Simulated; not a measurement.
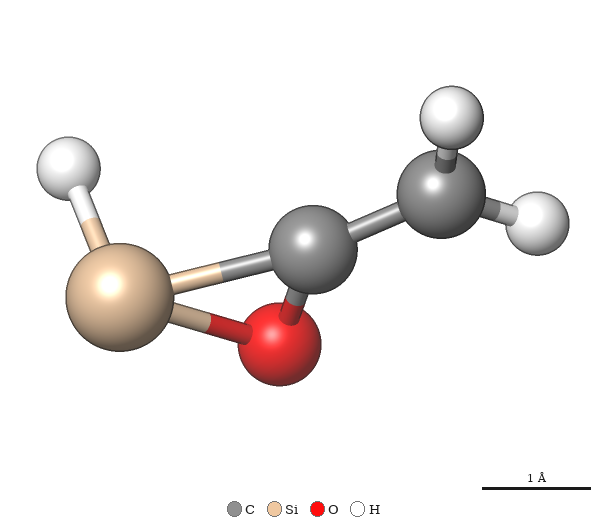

Simulated data, not a measurement (program: the program).

Every bond is drawn as one stick, whatever its order.

Charge −1, singlet.

Question: Give the formula.

Answer: C₂H₃OSi⁻, 7 atoms: 2 carbon, 3 hydrogen, 1 oxygen and 1 silicon.

Question: How many atoms are distinct by symmetry?

Answer: 7: 1 C, 1 C, 1 Si, 1 O, 1 H, 1 H, 1 H.

Timing: the PBE0-D4/def2-TZVPD run behind this (7 atoms in its input) took 52 s (wall time) on 2 threads of Arm Neoverse V1. The host was shared, so the time is rough. The program was a development build.
